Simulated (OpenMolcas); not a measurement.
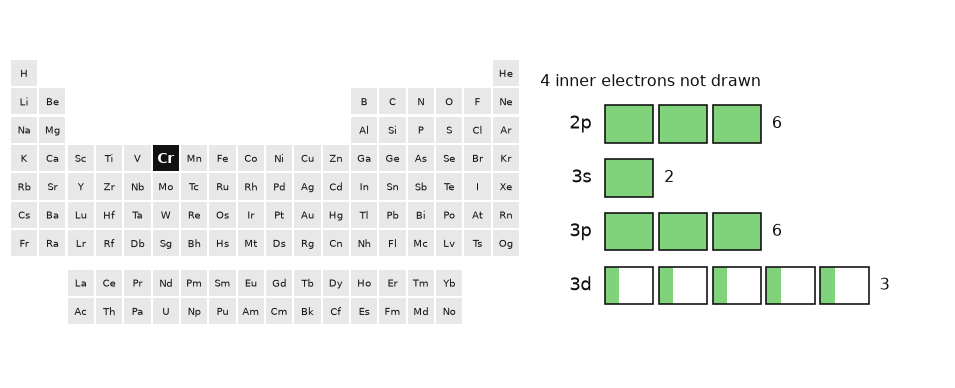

*Left, the place of chromium in the periodic table; right, the outer shells of the leading configuration of the lowest level: a box for each of the 2l + 1 orbitals, shaded by the share of the shell that is filled, with the electron count at the right.*

**Multiconfigurational calculation, with input and output: Cr³⁺ complex**

- system: Cr³⁺ with 6 ligands (H2O; octahedron, 1.91 Å), with no charges around it.
- method: state-averaged SS-CASPT2, IPEA shift 0.25, imaginary shift 0.1 hartree, closed shells 3s 3p of the metal and the valence shells of the ligands correlated, active space 3 electrons in the shell 3d, basis ANO-RCC-VTZP on the metal and ANO-RCC-VDZP on the ligands, DKH2 scalar Hamiltonian, spin-orbit coupling by RASSI with atomic mean-field integrals (OpenMolcas)

## Input
```
&GATEWAY
Coord
19

Cr 0.0 0.0 0.0
O 1.910000 0.000000 0.000000
H 2.486978 0.779741 0.000000
H 2.486978 -0.779741 0.000000
O 0.000000 1.910000 0.000000
H 0.000000 2.486978 0.779741
H 0.000000 2.486978 -0.779741
O -1.910000 0.000000 0.000000
H -2.486978 0.779741 0.000000
H -2.486978 -0.779741 0.000000
O 0.000000 -1.910000 0.000000
H 0.000000 -2.486978 0.779741
H 0.000000 -2.486978 -0.779741
O 0.000000 0.000000 1.910000
H 0.779741 0.000000 2.486978
H -0.779741 0.000000 2.486978
O 0.000000 0.000000 -1.910000
H 0.779741 0.000000 -2.486978
H -0.779741 0.000000 -2.486978
Basis=Cr.ANO-RCC-VTZP,H.ANO-RCC-VDZP,O.ANO-RCC-VDZP
Group=XYZ
NoMove
AngMom=0.0 0.0 0.0
AMFI
RICD
&SEWARD
&RASSCF
FileOrb=start.orb
Symmetry=1
Spin=4
nActEl=3 0 0
Inactive=18 21
Ras2=5 0
CIRoot=10 10 1
SDav=10
CIMx=300
Iter=150 100
PrWF=0.3
OrbListing=Nothing
MaxOrb=0
LevShft=1.0
>>> COPY $Project.JobIph JOB001
&RASSCF
FileOrb=start.orb
Symmetry=1
Spin=2
nActEl=3 0 0
Inactive=18 21
Ras2=5 0
CIRoot=40 40 1
SDav=40
CIMx=300
Iter=150 100
PrWF=0.3
OrbListing=Nothing
MaxOrb=0
LevShft=1.0
>>> COPY $Project.JobIph JOB002
&RASSI
NrOfJobIphs=2 10 40
1 2 3 4 5 6 7 8 9 10
1 2 3 4 5 6 7 8 9 10 11 12 13 14 15 16 17 18 19 20 21 22 23 24 25 26 27
28 29 30 31 32 33 34 35 36 37 38 39 40
IphNames
JOB001
JOB002
EJob
SpinOrbit
DIPRint=1.0
SOCoupling=1000.0
Subsets=2
Property=9
'ANGMOM' 1 'ANGMOM' 2 'ANGMOM' 3 'MLTPL  1' 1 'MLTPL  1' 2 'MLTPL  1' 3
'AMFI' 1 'AMFI' 2 'AMFI' 3
SOProperty=3
'ANGMOM' 1 'ANGMOM' 2 'ANGMOM' 3
>>> COPY JOB001 $Project.JobIph
&CASPT2
Multistate=10 1 2 3 4 5 6 7 8 9 10
NoMult
Frozen=5 6
IPEA=0.25
Imaginary=0.1
MaxIter=60
WThr=0.0 0.3 0.05
PrWF=0.5
NoMix
>>> COPY JOB002 $Project.JobIph
&CASPT2
Multistate=40 1 2 3 4 5 6 7 8 9 10 11 12 13 14 15 16 17 18 19 20 21 22
23 24 25 26 27 28 29 30 31 32 33 34 35 36 37 38 39 40
NoMult
Frozen=5 6
IPEA=0.25
Imaginary=0.1
MaxIter=60
WThr=0.0 0.3 0.05
PrWF=0.5
NoMix
```

The file start.orb holds starting orbitals from an earlier step. A driver script formed the levels outside the program, from RASSI's spin-orbit matrix and the CASPT2 energies (for multi-state variants, the effective Hamiltonian), averaged over the components of each term or state. The log and the time are those of the CASPT2 step.

Hardware: 1 thread of Arm Neoverse V2, 24 GiB of memory available, shared host.

Run as:
```bash
OMP_NUM_THREADS=1 MOLCAS_MEM=2457 MOLCAS_PROJECT=a pymolcas a.inp > a.log  # once for each step of the input, in one work folder
```

## The program's output (extracts)
```
--- CASPT2 ---
Orbital specifications:
      -----------------------

      Symmetry species                           1   2
                                                ag  au
      Frozen orbitals                            5   6
      Inactive orbitals                         13  15
      Active orbitals                            5   0
      Secondary orbitals                        79  80
      Deleted orbitals                           0   0
      Number of basis functions                102 101
Type of calculation                        SS-CASPT2
      Fock operator                              state-specific
      IPEA shift                                 0.25
      Real shift                                 0.00
      Imaginary shift                            0.10
      The input orbitals will be transformed to quasi-canonical
Reference energy:       -1505.3719262077
      E2 (Non-variational):      -1.7283925292
      Shift correction:          -0.0012087558
      E2 (Variational):          -1.7296012849
      Total energy:           -1507.1015274926
      Residual norm:              0.0000001987
      Reference weight:           0.70817
      Contributions to the CASPT2 correlation energy
      Active & Virtual Only:         -0.0209941049
      One Inactive Excited:          -0.2009860351
      Two Inactive Excited:          -1.5064123892
Reference energy:       -1505.2891045153
      E2 (Non-variational):      -1.7194856272
      Shift correction:          -0.0011929152
      E2 (Variational):          -1.7206785424
      Total energy:           -1507.0097830577
      Residual norm:              0.0000003678
      Reference weight:           0.70996
      Contributions to the CASPT2 correlation energy
      Active & Virtual Only:         -0.0198729513
      One Inactive Excited:          -0.2027684094
      Two Inactive Excited:          -1.4968442665
::    CASPT2 Root  1     Total energy:  -1507.10152749
::    CASPT2 Root  2     Total energy:  -1507.00978306
::    CASPT2 Root  3     Total energy:  -1507.00978376
::    CASPT2 Root  4     Total energy:  -1507.00978397
::    CASPT2 Root  5     Total energy:  -1506.97590789
::    CASPT2 Root  6     Total energy:  -1506.97590520
::    CASPT2 Root  7     Total energy:  -1506.97592073
::    CASPT2 Root  8     Total energy:  -1506.90536954
::    CASPT2 Root  9     Total energy:  -1506.90535553
::    CASPT2 Root 10     Total energy:  -1506.90537449
--- CASPT2 ---
Orbital specifications:
      -----------------------

      Symmetry species                           1   2
                                                ag  au
      Frozen orbitals                            5   6
      Inactive orbitals                         13  15
      Active orbitals                            5   0
      Secondary orbitals                        79  80
      Deleted orbitals                           0   0
      Number of basis functions                102 101
Type of calculation                        SS-CASPT2
      Fock operator                              state-specific
      IPEA shift                                 0.25
      Real shift                                 0.00
      Imaginary shift                            0.10
      The input orbitals will be transformed to quasi-canonical
Reference energy:       -1505.2833101783
      E2 (Non-variational):      -1.7509671354
      Shift correction:          -0.0012457894
      E2 (Variational):          -1.7522129248
      Total energy:           -1507.0355231030
      Residual norm:              0.0000001743
      Reference weight:           0.70433
      Contributions to the CASPT2 correlation energy
      Active & Virtual Only:         -0.0289807154
      One Inactive Excited:          -0.2083431316
      Two Inactive Excited:          -1.5136432885
Reference energy:       -1505.2833101782
      E2 (Non-variational):      -1.7505724104
      Shift correction:          -0.0012449376
      E2 (Variational):          -1.7518173480
      Total energy:           -1507.0351275262
      Residual norm:              0.0000001628
      Reference weight:           0.70441
      Contributions to the CASPT2 correlation energy
      Active & Virtual Only:         -0.0289794361
      One Inactive Excited:          -0.2079506159
      Two Inactive Excited:          -1.5136423584
::    CASPT2 Root  1     Total energy:  -1507.03552310
::    CASPT2 Root  2     Total energy:  -1507.03512753
::    CASPT2 Root  3     Total energy:  -1507.03076480
::    CASPT2 Root  4     Total energy:  -1507.03136681
::    CASPT2 Root  5     Total energy:  -1507.03129340
::    CASPT2 Root  6     Total energy:  -1507.00024924
::    CASPT2 Root  7     Total energy:  -1507.00013820
::    CASPT2 Root  8     Total energy:  -1507.00020932
::    CASPT2 Root  9     Total energy:  -1506.96184138
::    CASPT2 Root 10     Total energy:  -1506.94375755
::    CASPT2 Root 11     Total energy:  -1506.94373092
::    CASPT2 Root 12     Total energy:  -1506.94354124
::    CASPT2 Root 13     Total energy:  -1506.94305836
::    CASPT2 Root 14     Total energy:  -1506.94352482
::    CASPT2 Root 15     Total energy:  -1506.94159673
::    CASPT2 Root 16     Total energy:  -1506.93738139
::    CASPT2 Root 17     Total energy:  -1506.93803563
::    CASPT2 Root 18     Total energy:  -1506.91669565
::    CASPT2 Root 19     Total energy:  -1506.91843706
::    CASPT2 Root 20     Total energy:  -1506.91843632
::    CASPT2 Root 21     Total energy:  -1506.88827940
::    CASPT2 Root 22     Total energy:  -1506.88812477
::    CASPT2 Root 23     Total energy:  -1506.88824319
::    CASPT2 Root 24     Total energy:  -1506.88550950
::    CASPT2 Root 25     Total energy:  -1506.84864188
::    CASPT2 Root 26     Total energy:  -1506.84957974
::    CASPT2 Root 27     Total energy:  -1506.84923257
::    CASPT2 Root 28     Total energy:  -1506.84781177
::    CASPT2 Root 29     Total energy:  -1506.84841011
::    CASPT2 Root 30     Total energy:  -1506.84952865
```

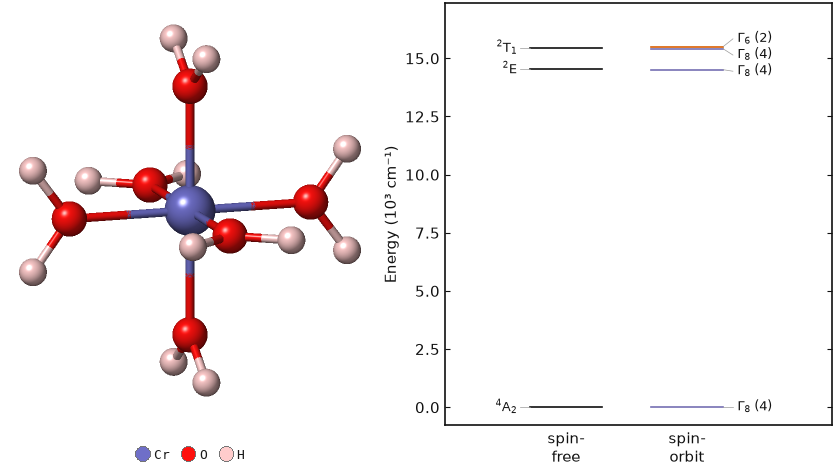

*Cr³⁺ (3d³) with 6 ligands, H₂O, at 1.91 Å (arrangement: octahedron, Th), and its levels. Labels give the representation in O, Td, D4 or D3 as the site allows (double group for half-integer spin) where it could be assigned and, in brackets, the degeneracy; spin-free states, where drawn, share the zero of the spin-orbit levels.*

The ground level is Γ₈, 4-fold degenerate, 100 % from states of spin multiplicity 4. The next level lies at 14,500 cm⁻¹ (Γ₈). The lowest spin-free state is ⁴A₂.

## Results in brief

| quantity | value |
| --- | --- |
| outcome | converged; degenerate states are split by up to 423 cm⁻¹ |
| energy of the lowest spin-free term | −1507.10153 hartree |
| energy of the lowest spin-orbit level | −1507.10158 hartree |
| CASPT2 correlation energy | −1.7296 hartree |
| largest spread among components of a term | 423.2 cm⁻¹ |
| lowest reference weight | 0.702 |
| wall time | 7.3 min |
| peak memory | 0.2 GiB |

## Remarks

The components of ²T1, which symmetry makes degenerate, are split by 423 cm⁻¹ in CASPT2, and those of 7 more by over 50 cm⁻¹. This is an artefact; the levels of such states rest on averages and are uncertain by about as much. Caveats: distances are set from ionic radii, not optimised.
